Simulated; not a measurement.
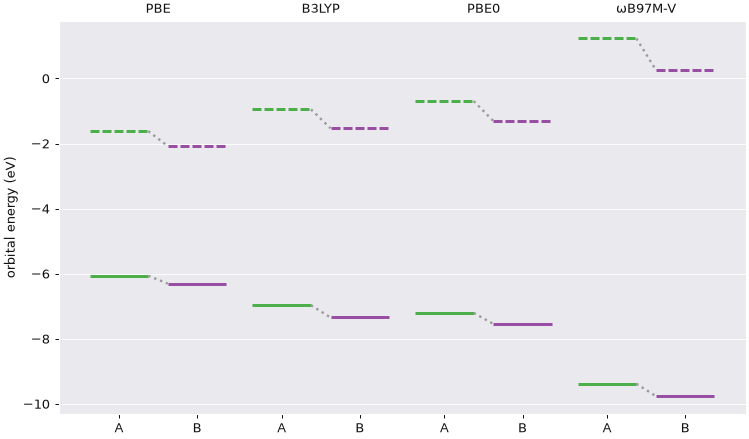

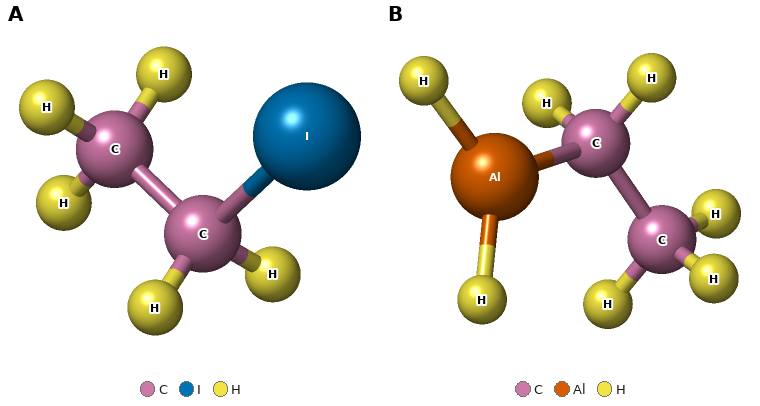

One change: A, C₂H₅I (SMILES CCI), becomes B, C₂H₇Al (SMILES C[CH2][AlH2]). I on C is replaced by AlH₂. HOMO (solid) and LUMO (dashed) computed in def2-TZVPP at PBE0-D4/def2-TZVP geometries, both minima by their frequencies, gas phase. Empty levels above zero depend strongly on the basis.

### What does the change do to HOMO and LUMO?

PBE: the HOMO falls by 0.24 eV, the LUMO falls by 0.46 eV, and the separation goes from 4.44 to 4.22 eV. B3LYP: the HOMO falls by 0.38 eV, the LUMO falls by 0.58 eV, and the separation goes from 6.02 to 5.81 eV. PBE0: the HOMO falls by 0.33 eV, the LUMO falls by 0.61 eV, and the separation goes from 6.51 to 6.24 eV. ωB97M-V: the HOMO falls by 0.38 eV, the LUMO falls by 0.97 eV, and the separation goes from 10.61 to 10.02 eV.

### Do the functionals agree on the effect?

They agree on the direction for both levels; the HOMO shift lies between −0.38 and −0.24 eV and the LUMO shift between −0.97 and −0.46 eV, while the separations themselves differ by up to 6.2 eV between functionals.

Caveats: core potentials past krypton; spin-orbit coupling is left out, and with I it can shift these values.
